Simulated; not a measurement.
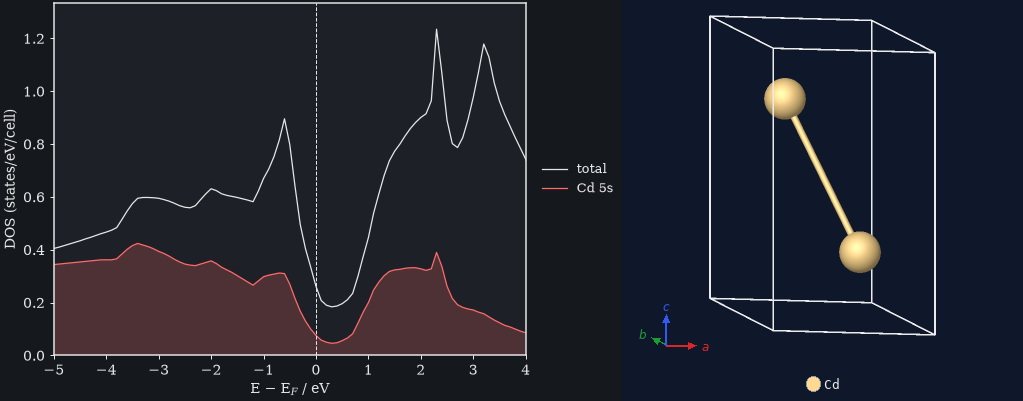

Density of states, beside the structure. Energies are counted from the Fermi level. The partial curves are projected on Löwdin-orthogonalised atomic shells; they sum to less than the total at higher energies, where shells without a projector contribute.

Calculation on Cd, space group P6_3/mmc, 2 atoms in the cell, hcp type.

Level of theory: DFT HSE06, scalar-relativistic, plane waves, PAW, no spin polarisation, 8×8×4 k mesh, 600 eV cutoff.

Q: What is the density of states at the Fermi level?

A: It is a metal. The density of states at the Fermi level isn't well fixed here: it changes fast, and within 0.3 eV it runs from 0.18 to 0.5 per eV and cell.

Cost: the HSE06 single point behind this (2 atoms in its input) took 5.3 min on 4 threads (processor not recorded). The program was a development build.
